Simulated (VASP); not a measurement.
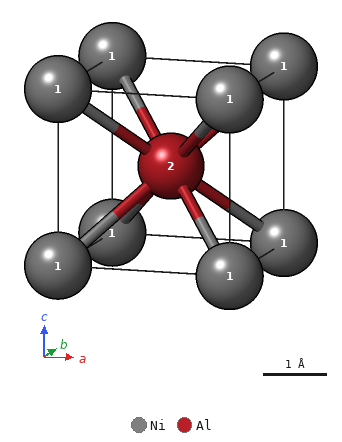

Figure 1. The starting structure (ball-and-stick view of the cell of the calculation, seen slightly off an axis; atoms are numbered from 1 in the order of the input). Near neighbours in the crystal (not all of them lie inside the picture): Ni has 8 Al at 2.48 Å; Al has 8 Ni at 2.48 Å.

# Run report: AlNi, geometry relaxation (part 1 of 2)

AlNi (2 atoms in the cell), computed with Kohn-Sham DFT of a periodic cell, PBEsol, VASP PAW PBE potentials, recommended, no spin polarisation (VASP 6.6.1).

The structure was built on a prototype by a generator; it need not be a known phase.

INCAR:
```
SYSTEM = AlNi
ALGO = Normal
EDIFF = 1E-6
EDIFFG = -0.005
ENCUT = 600
GGA = PS
IBRION = 2
ISIF = 3
ISMEAR = 1
LASPH = .TRUE.
LCHARG = .FALSE.
LREAL = .FALSE.
LWAVE = .FALSE.
NELM = 120
NSW = 40
PREC = Accurate
SIGMA = 0.1
```

KPOINTS:
```
k-points
0
G
  14 14 14
  0 0 0
```

POSCAR:
```
AlNi
1.0
    2.8600000000      0.0000000000      0.0000000000
    0.0000000000      2.8600000000      0.0000000000
    0.0000000000      0.0000000000      2.8600000000
Ni Al
1 1
Direct
    0.0000000000      0.0000000000      0.0000000000
    0.5000000000      0.5000000000      0.5000000000
```

Hardware: 1 thread of Intel Xeon (Granite Rapids), 64 GiB of memory available, shared host.

Launch command:
```bash
cat potpaw_PBE.64/Ni/POTCAR potpaw_PBE.64/Al/POTCAR > POTCAR
mpirun -np 1 vasp_std > vasp.out
```

OSZICAR:
```
N       E                     dE             d eps       ncg     rms          rms(c)
DAV:   1     0.434927407130E+02    0.43493E+02   -0.62951E+03  2408   0.155E+03
DAV:   2    -0.118331525343E+02   -0.55326E+02   -0.52884E+02  2410   0.221E+02
DAV:   3    -0.132071435293E+02   -0.13740E+01   -0.13609E+01  2896   0.450E+01
DAV:   4    -0.132292052851E+02   -0.22062E-01   -0.22048E-01  2890   0.515E+00
DAV:   5    -0.132298479404E+02   -0.64266E-03   -0.64264E-03  2726   0.885E-01    0.128E+01
DAV:   6    -0.151941828271E+02   -0.19643E+01   -0.64650E+01  2694   0.141E+02    0.161E+01
DAV:   7    -0.116102382610E+02    0.35839E+01   -0.17852E+01  2636   0.829E+01    0.112E+00
DAV:   8    -0.115996994534E+02    0.10539E-01   -0.43693E-01  3002   0.856E+00    0.102E+00
DAV:   9    -0.115849089417E+02    0.14791E-01   -0.54962E-02  2810   0.382E+00    0.216E-01
DAV:  10    -0.115843295099E+02    0.57943E-03   -0.24047E-03  2778   0.804E-01    0.803E-02
DAV:  11    -0.115843319353E+02   -0.24254E-05   -0.68008E-05  3058   0.888E-02    0.327E-02
DAV:  12    -0.115843295056E+02    0.24297E-05   -0.10375E-05  2732   0.586E-02    0.417E-03
DAV:  13    -0.115843291784E+02    0.32720E-06   -0.42436E-07  1348   0.850E-03
   1 F= -.11584329E+02 E0= -.11584188E+02  d E =-.115843E+02
       N       E                     dE             d eps       ncg     rms          rms(c)
DAV:   1    -0.115926359176E+02   -0.83064E-02   -0.10717E-01  2542   0.628E+00    0.830E-01
DAV:   2    -0.116012411157E+02   -0.86052E-02   -0.29402E-01  2692   0.941E+00    0.105E+00
DAV:   3    -0.115845961657E+02    0.16645E-01   -0.11873E-01  2680   0.602E+00    0.131E-01
DAV:   4    -0.115843571618E+02    0.23900E-03   -0.85199E-04  2538   0.370E-01    0.119E-02
DAV:   5    -0.115843581386E+02   -0.97675E-06   -0.16425E-05  2998   0.443E-02    0.770E-03
DAV:   6    -0.115843591139E+02   -0.97529E-06   -0.10726E-06  1298   0.121E-02
   2 F= -.11584359E+02 E0= -.11584227E+02  d E =-.299355E-04
       N       E                     dE             d eps       ncg     rms          rms(c)
DAV:   1    -0.115861931103E+02   -0.18350E-02   -0.22377E-02  2544   0.285E+00    0.385E-01
DAV:   2    -0.115881152640E+02   -0.19222E-02   -0.63635E-02  2686   0.437E+00    0.488E-01
DAV:   3    -0.115844842131E+02    0.36311E-02   -0.25202E-02  2674   0.280E+00    0.540E-02
DAV:   4    -0.115844440775E+02    0.40136E-04   -0.14886E-04  2428   0.126E-01    0.118E-02
DAV:   5    -0.115844428348E+02    0.12426E-05   -0.94639E-06  2826   0.471E-02    0.324E-03
DAV:   6    -0.115844427621E+02    0.72780E-07   -0.38152E-07  1274   0.698E-03
   3 F= -.11584443E+02 E0= -.11584307E+02  d E =-.113584E-03
```

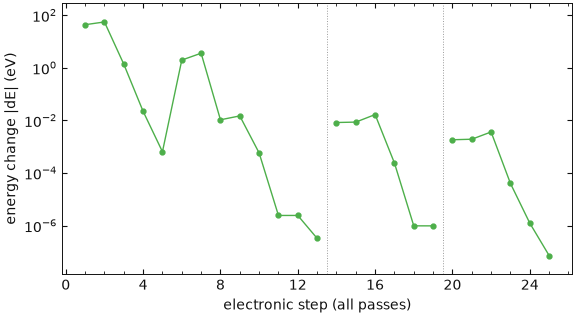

Figure 2. Convergence of the self-consistent field: energy change |dE| against the electronic step. Each stretch between dotted lines is the SCF of one geometry step of a relaxation. The 3 ionic steps take 6 to 13 electronic steps each. The density is held fixed in the first few steps, and dE rises again when its update begins.

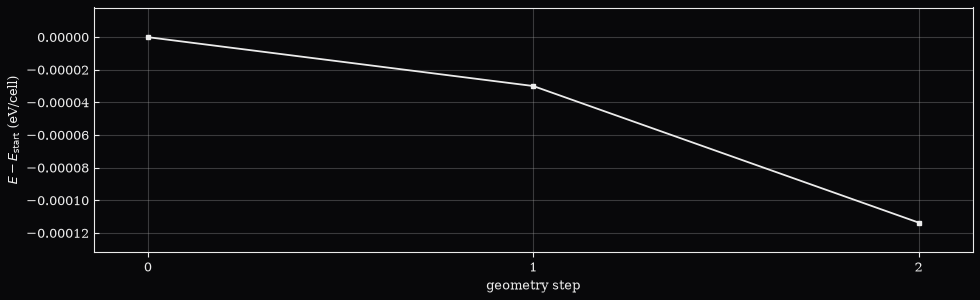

Figure 3. Progress of the relaxation, step by step (steps are counted from 0). The atoms keep their places relative to the cell (all moves are under 0.005 Å). Cell: a = b = c 2.860 → 2.863 Å (+0.1 %). Volume +0.3 %. The space group stays Pm-3m (No. 221). After 2 geometry steps the energy has fallen by 0.1 meV per cell of the calculation. All forces vanish by symmetry, so only the cell relaxes.

Parts of OUTCAR:
```
SYSTEM = AlNi
   EDIFF = 1E-6
   EDIFFG = -0.005
   ENCUT = 600
   GGA = PS
   IBRION = 2
   ISIF = 3
   ISMEAR = 1
   LASPH = .TRUE.
   LREAL = .FALSE.
   NELM = 120
   NSW = 40
   PREC = Accurate

 ion  position               nearest neighbor table
   1  0.000  0.000  0.000-   2 2.48   2 2.48   2 2.48   2 2.48   2 2.48   2 2.48   2 2.48   2 2.48

   2  0.500  0.500  0.500-   1 2.48   1 2.48   1 2.48   1 2.48   1 2.48   1 2.48   1 2.48   1 2.48

  LATTYP: Found a simple cubic cell.
 ALAT       =     2.8600000000

  Lattice vectors:

 A1 = (   2.8600000000,   0.0000000000,   0.0000000000)
 A2 = (   0.0000000000,   2.8600000000,   0.0000000000)
 A3 = (   0.0000000000,   0.0000000000,   2.8600000000)

Analysis of symmetry for initial positions (statically):
=====================================================================
 Subroutine PRICEL returns:
 Original cell was already a primitive cell.

 Routine SETGRP: Setting up the symmetry group for a
 simple cubic supercell.

 Subroutine GETGRP returns: Found 48 space group operations
 (whereof 48 operations were pure point group operations)
 out of a pool of 48 trial point group operations.

The static configuration has the point symmetry O_h .

Analysis of symmetry for dynamics (positions and initial velocities):
=====================================================================
 Subroutine PRICEL returns:
 Original cell was already a primitive cell.

 Routine SETGRP: Setting up the symmetry group for a
 simple cubic supercell.

 Subroutine GETGRP returns: Found 48 space group operations
 (whereof 48 operations were pure point group operations)
 out of a pool of 48 trial point group operations.

The dynamic configuration has the point symmetry O_h .

 Subroutine INISYM returns: Found 48 space group operations
 (whereof 48 operations are pure point group operations),
 and found     1 'primitive' translations

----------------------------------------------------------------------------------------

                                     Primitive cell

  volume of cell :      23.3937

  direct lattice vectors                    reciprocal lattice vectors
     2.860000000  0.000000000  0.000000000     0.349650350  0.000000000  0.000000000
     0.000000000  2.860000000  0.000000000     0.000000000  0.349650350  0.000000000
     0.000000000  0.000000000  2.860000000     0.000000000  0.000000000  0.349650350

  length of vectors
     2.860000000  2.860000000  2.860000000     0.349650350  0.349650350  0.349650350

  position of ions in fractional coordinates (direct lattice)
     0.000000000  0.000000000  0.000000000
     0.500000000  0.500000000  0.500000000

  ion indices of the primitive-cell ions
   primitive index   ion index
                 1           1
                 2           2

----------------------------------------------------------------------------------------

 KPOINTS: k-points

Automatic generation of k-mesh.
 Grid dimensions read from file:
 generate k-points for:   14   14   14

 Generating k-lattice:

  Cartesian coordinates                     Fractional coordinates (reciprocal lattice)
     0.024975025  0.000000000  0.000000000     0.071428571  0.000000000  0.000000000
     0.000000000  0.024975025  0.000000000     0.000000000  0.071428571  0.000000000
     0.000000000  0.000000000  0.024975025     0.000000000  0.000000000  0.071428571

  Length of vectors
     0.024975025  0.024975025  0.024975025

  Shift w.r.t. Gamma in fractional coordinates (k-lattice)
     0.000000000  0.000000000  0.000000000

 Subroutine IBZKPT returns following result:
 ===========================================

 Found    120 irreducible k-points:

 Following reciprocal coordinates:
            Coordinates               Weight
  0.000000  0.000000  0.000000      1.000000
  0.071429  0.000000  0.000000      6.000000
  0.142857  0.000000  0.000000      6.000000
  0.214286  0.000000  0.000000      6.000000
  0.285714  0.000000  0.000000      6.000000
  0.357143  0.000000  0.000000      6.000000
  0.428571  0.000000  0.000000      6.000000
  0.500000  0.000000  0.000000      3.000000
  0.071429  0.071429  0.000000     12.000000
  0.142857  0.071429  0.000000     24.000000
  0.214286  0.071429  0.000000     24.000000
  0.285714  0.071429  0.000000     24.000000
  0.357143  0.071429  0.000000     24.000000
  0.428571  0.071429  0.000000     24.000000
  0.500000  0.071429  0.000000     12.000000
  0.142857  0.142857  0.000000     12.000000
  0.214286  0.142857  0.000000     24.000000
  0.285714  0.142857  0.000000     24.000000
  0.357143  0.142857  0.000000     24.000000
  0.428571  0.142857  0.000000     24.000000
  0.500000  0.142857  0.000000     12.000000
  0.214286  0.214286  0.000000     12.000000
  0.285714  0.214286  0.000000     24.000000
  0.357143  0.214286  0.000000     24.000000
 [... further k-points ...]
   k-points           NKPTS =    120   k-points in BZ     NKDIM =    120   number of bands    NBANDS=     10
   number of dos      NEDOS =    301   number of ions     NIONS =      2
   total plane-waves  NPLWV =  13824
   dimension x,y,z NGX =    24 NGY =   24 NGZ =   24
   dimension x,y,z NGXF=    48 NGYF=   48 NGZF=   48
   ions per type =               1   1
   NGX,Y,Z   is equivalent  to a cutoff of  13.95, 13.95, 13.95 a.u.
   NGXF,Y,Z  is equivalent  to a cutoff of  27.90, 27.90, 27.90 a.u.
 SYSTEM =  AlNi
   PREC   = accura    normal or accurate (medium, high low for compatibility)
   ISTART =      0    job   : 0-new  1-cont  2-samecut
   ICHARG =      2    charge: 1-file 2-atom 10-const
   ISPIN  =      1    spin polarized calculation?
   LNONCOLLINEAR =      F non collinear calculations
   LSORBIT =      F    spin-orbit coupling
   LASPH  =      T    aspherical Exc in radial PAW
   ENCUT  =  600.0 eV  44.10 Ry    6.64 a.u.   5.71  5.71  5.71*2*pi/ulx,y,z
   NELM   =    120;   NELMIN=  2; NELMDL= -5     # of ELM steps
   EDIFF  = 0.1E-05   stopping-criterion for ELM
   LREAL  =      F    real-space projection
   EDIFFG = -.5E-02   stopping-criterion for IOM
   NSW    =     40    number of steps for IOM
   IBRION =      2    ionic relax: 0-MD 1-quasi-New 2-CG
   NFREE  =      1    steps in history (QN), initial steepest desc. (CG)
   ISIF   =      3    stress and relaxation
   ISYM   =      2    0-nonsym 1-usesym 2-fastsym
   POTIM  = 0.5000    time-step for ionic-motion
   TEBEG  =    0.0;   TEEND  =   0.0 temperature during run
   PSTRESS=    0.0 pullay stress
   NELECT =      13.0000    total number of electrons
   NUPDOWN=      -1.0000    fix difference up-down
   EMIN   =  10.00;   EMAX   =-10.00  energy-range for DOS
   EFERMI =   0.00;   METHOD = LEGACY
   ISMEAR =     1;   SIGMA  =   0.10  broadening in eV -4-tet -1-fermi 0-gaus
   EFERMI_NEDOS =   21; number of points for ismear=-14 and -15
   IALGO  =     38    algorithm
   IMIX   =      4    mixing-type and parameters
     AMIX     =   0.40;   BMIX     =  1.00
     AMIX_MAG =   1.60;   BMIX_MAG =  1.00
  volume/ion in A,a.u.               =      11.70        78.93
  Fermi-wavevector in a.u.,A,eV,Ry     =   1.345932  2.543443 24.647417  1.811534
  Thomas-Fermi vector in A             =   2.473805
   LORBIT       =      0    0 simple, 1 ext, 2 COOP (PROOUT), +10 PAW based schemes
   GGA     = PS    functional components
   LHFCALC =     F    Hartree Fock is set to
   AEXX    =    0.0000 exact exchange contribution
   IVDW    =     0    specifies the selected vdW correction
   LEPSILON=     F    determine dielectric tensor
   LRPA    =     F    only Hartree local field effects (RPA)
 conjugate gradient relaxation of ions
 non-spin polarized calculation
 Methfessel and Paxton  Order N= 1 SIGMA  =   0.10
  energy-cutoff  :      600.00
  volume of cell :       23.39
 maximum number of plane-waves:       804
 NGX is ok and might be reduce to    24
   NGX = 11   NGY = 11   NGZ = 11
```

The PBEsol cell relaxation behind this (2 atoms in its input) took 16 s (wall time) on one MPI rank of Intel Xeon 6975P-C (Granite Rapids). The machine was shared, so the time is rough.
